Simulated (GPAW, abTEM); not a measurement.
## WSe2 monolayer: independent atoms against a DFT potential

Question: image and diffraction simulations usually add up neutral spherical atoms. How large is the error for a WSe2 monolayer, in scanning-probe images and phase-contrast images?

The sheet lies in the middle of a cell with vacuum above and below. All numbers are calculated.

## 1. Find the equilibrium geometry

The density hangs on the geometry, so the atoms and the in-plane cell are relaxed first, with the symmetry held. The cutoff is set higher than for the density because stress converges slowly with plane waves.

Settings: GPAW 26.7.0, PBE, 750 eV, 8×8×1 k-points, Fermi–Dirac width 0.05 eV, BFGS to 0.02 eV/Å.

```text
cell
1.0
     3.320000000    0.000000000    0.000000000
    -1.660000000    2.875204341    0.000000000
     0.000000000   -0.000000000   12.560000000
W Se
1 2
Direct
0.000000000 0.000000000 0.500000000
0.666666667 0.333333333 0.633757962
0.666666667 0.333333333 0.366242038
```

```console
$ OMP_NUM_THREADS=1 mpirun -n 4 gpaw python run.py > gpaw.log
```

```text
BFGS:    0      -20.245986        0.022418
BFGS:    1      -20.246003        0.015023
cell  3.3198 3.3198 12.5600  90.00 90.00 120.00
volume 119.876 A^3, largest force 0.015 eV/A, largest stress 0.04 GPa
```

After 1 step the area has changed by 0.0 % and the energy by 0.000 eV; the largest stress left is 0.04 GPa (averaged over the vacuum too). It took 24 s on 4 cores of Arm Neoverse N1 (shared host), peak memory 0.81 GiB.

Shortest distances after relaxation: Se–W 2.549 Å, W–W 3.320 Å, Se–Se 3.320 Å.

## 2. The all-electron density

Fast electrons feel the potential of the nuclei and of all the electrons, so the PAW density is rebuilt with its core regions. Subtracting spherical free atoms from the same code cancels the cores and leaves the deformation density Δρ, the part due to bonding.

Settings: PBE, 600 eV, 9×9×1 k-points, Fermi–Dirac width 0.05 eV; primitive cell of 3 atoms.

```console
$ OMP_NUM_THREADS=1 mpirun -n 4 gpaw python run.py > gpaw.log
```

```text
|iter:   1|       0s |  -20.456071 | -0.06 |       |
|iter:   2|       0s |  -20.424381 | -1.76 | -1.22 |
|iter:   3|       1s |  -20.242627 | -1.64 | -1.25 |
...
|iter:   9|       5s |  -20.244794c| -6.32 | -4.45c|
|iter:  10|       6s |  -20.244794c| -6.90 | -5.09c|
|iter:  11|       6s |  -20.244794c| -7.45c| -5.69c|
```

```text
grid (40, 40, 144)  electrons 142.000  moved by bonding 0.648 e
deformation density beyond 0.5 A of the nuclei: max 0.120, min -0.116 e/A^3
atom        x       y       z   Voronoi charge  moment
W 1    0.0000  0.0000  0.5000      0.098       0.00
Se2    0.6667  0.3333  0.6337     -0.049       0.00
Se3    0.6667  0.3333  0.3663     -0.049       0.00
mean inner potential of superposed free atoms 10.697 V
total magnetic moment 0.000 muB
```

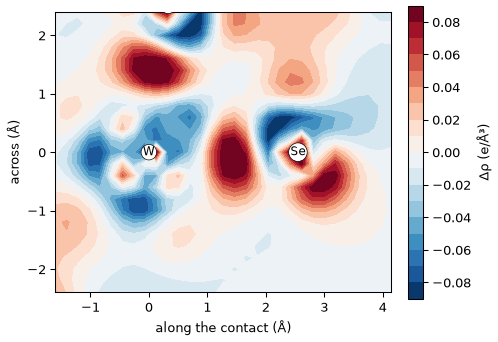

Deformation density in a plane through the shortest contact of the W atom at the origin; red gains electrons, blue loses them.

Se gains most (-0.05 e) and W loses most (+0.10 e), as electronegativity suggests. Such charges fall far short of formal ones, since overlapping free atoms already put density on their neighbours. Along the shortest contact from the W atom at the map's origin, W–Se at 2.55 Å, Δρ is +0.10 e/Å³ at the midpoint and highest, +0.12, 1.40 Å from W (points within 0.5 Å of a nucleus left out): a bond charge, the mark of covalency. At the midpoints of other shortest contacts it is +0.02 (W–W, 3.32 Å) and 0.00 (Se–Se, 3.32 Å) e/Å³. Point values carry grid noise of about 0.01 e/Å³. The printed inner potential is divided by a volume that includes the vacuum. The run needed 11 iterations, 14 s.

## 3. Which functional?

The same geometry is run with other functionals, to see whether the bonding signal is larger than the spread between approximations. Free atoms are LDA for LDA and PBE otherwise; meta-GGAs and hybrids keep PBE cores. Any other changed setting is in the row's label.

| run | q(Se) (e) | moved (e) | time |
| --- | --- | --- | --- |
| PBE | -0.049 | 0.648 | 14 s |
| LDA | -0.046 | 0.618 | 13 s |
| r2SCAN | -0.063 | 0.688 | 34 s |

The charge moved by bonding spans 0.618 to 0.688 e. Times are from shared hosts.

## 4. Scanning probe: integrated centre of mass and ABF

The integrated centre-of-mass signal follows the projected potential of a thin sample, so it responds to any shift of charge; annular bright field is given beside it. The probe is focused on the sheet.

Settings: abTEM 1.0.9, 80 kV, 4×3×1 cells, grid 96×126, 14 slices, atoms at rest, semi-angle 25 mrad, ABF 12–25 mrad, Gaussian source blur σ = 0.25 Å; iCOM in arbitrary units. Columns, named by their atoms per repeat: W (0.00, 0.00), Se2 (1.66, 0.96), void (1.66, 4.79) Å; 'void' is a point in the widest open channel.

```csv
column,"iCOM − void, atoms",bonded,change (%),"ABF, atoms (%)",bonded (%)
W,0.0344,0.0344,-0.1,68.21,68.20
Se2,0.0442,0.0437,-1.3,66.81,66.84
```

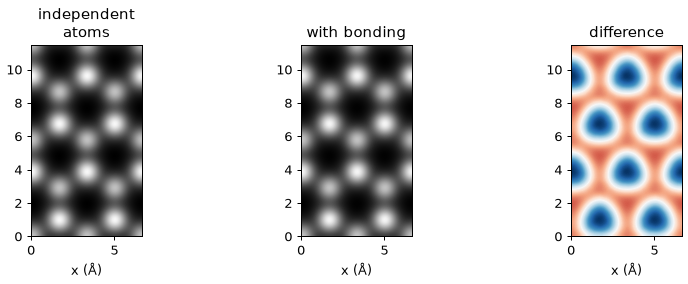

iCOM images: the first two share a grey scale; the difference (red positive) reaches 1 % of the image's range.

Against the void, Se2 changes by -1.3 % and W by -0.1 %. Screening by site charges alone doesn't account for these signs and sizes; the redistribution between atoms, bonds and voids matters as well. At these points the largest ABF change is 0.031 % of the beam. Time: 9.7 s.

## 5. Phase-contrast images through focus

Defocus sets how strongly, and with which sign, the lens passes each spatial frequency; bonding changes the potential mostly at the lowest ones. Defocus counts from the exit plane, 5.9 Å below the sheet's middle.

Settings: abTEM 1.0.9, 80 kV, 3×2×1 cells, grid 126×144, 14 slices, atoms at rest, Cs -15 μm, focal spread 40 Å, aperture 35 mrad; positive defocus is underfocus. Intensity relative to vacuum, independent atoms / with bonding. Columns, named by their atoms per repeat: W (0.00, 0.00), Se2 (1.66, 0.96), void (1.66, 4.79) Å; 'void' is a point in the widest open channel.

```csv
defocus (Å),W,Se2,void
-200,1.188 / 1.190,1.300 / 1.298,1.034 / 1.034
-130,0.929 / 0.931,1.096 / 1.087,0.505 / 0.508
-50,1.036 / 1.038,1.113 / 1.108,0.843 / 0.846
130,0.728 / 0.726,0.666 / 0.670,1.042 / 1.037
200,1.164 / 1.167,1.286 / 1.284,0.974 / 0.974
```

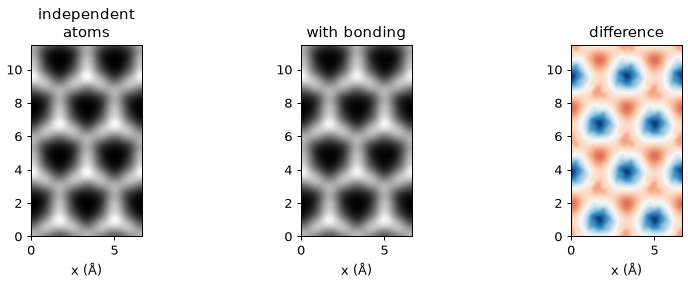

Images at -50 Å defocus: the first two share a grey scale; the difference (red positive) reaches 2 % of the image's range.

The largest change at any listed point, and its share of that image's contrast range (maximum minus minimum): 0.002 (0 %) at -200 Å, 0.009 (1 %) at -130 Å, 0.005 (2 %) at -50 Å, 0.005 (1 %) at 130 Å, 0.003 (1 %) at 200 Å.

## 6. Answer

Putting the DFT potential in place of independent atoms changes iCOM column contrast by -1.3 to -0.1 % and phase contrast by up to 2 % of its range. The shortest bond, W–Se, has Δρ = +0.10 e/Å³ at its midpoint, a covalent bond charge. Limits: the bonding term is static and added to Lobato atoms; no inelastic scattering.

[Outputs are excerpts: Python notices, other lines and further rows are left out; steps that failed or that the build refused (PBEsol, TPSS) are not shown.]

[Logs are printed without paths, hosts, clocks, repeated set-up lines and the standing remarks that a program may print on its own settings, such as how far it seeks lower states.]
